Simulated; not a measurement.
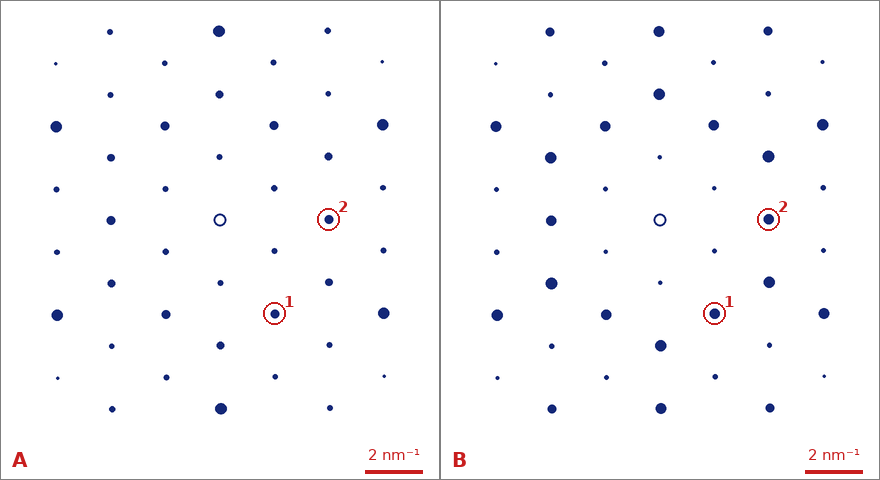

Kinematic electron diffraction patterns (200 kV, B = 0.5 Å², same scale) along [001] of the run's own cell, for the start and the end of one relaxation of LiAl2BrN6 with the program, DFT, PAW plane waves, pbe. k mesh 6×6×4. The start is a generated model structure, and the relaxation ends in the nearest stationary point of its symmetry, not necessarily the ground state. Spot 1 is -1 -1 0 and spot 2 is 1 -2 0 in both.

Start structure:

```
CELL_PARAMETERS angstrom
5.21896 0.00000 0.00000
-2.60948 4.51975 0.00000
0.00000 0.00000 7.32358
ATOMIC_POSITIONS crystal
Li 0.00000 0.00000 0.00000
Al 0.33330 0.66670 0.00000
Al 0.66670 0.33330 0.00000
N 0.00000 0.63615 0.13340
N 0.36385 0.36385 0.13340
N 0.63615 0.00000 0.13340
N 0.36385 0.00000 0.86660
N 0.63615 0.63615 0.86660
N 0.00000 0.36385 0.86660
Br 0.00000 0.00000 0.50000
```

**Which pattern belongs to the start structure, and which to the relaxed one?**

A is the start: its cell gives d(1) = 2.609 Å, d(2) = 2.609 Å and an angle of 60.0°. The spot positions hardly differ, so the intensities decide: those computed from the start structure match A, and B is the relaxed structure.

**Name reflections whose intensity changes strongly on relaxation.**

0 2 0 goes from 21 to 100 % of the strongest spot; 1 -2 0 goes from 35 to 68 % of the strongest spot.

**What did the relaxation do to the structure and the energy?**

The cell was held fixed; with the mean shift removed, the atoms moved by up to 0.45 Å relative to the cell; the space group stayed P-31m (No. 162); the free energy fell by 220 meV an atom.

Timing: the run behind this (10 atoms in its input) took 97 s on 2 threads of Arm Neoverse V2, with a peak memory of 0.49 GiB. The command was `dft run input.yaml --threads 2 --pin off --max-ram 3584MiB --backend cpu --events-out ev --progress --plain --runs-dir out`. The host was shared with other jobs. The program was a development build.
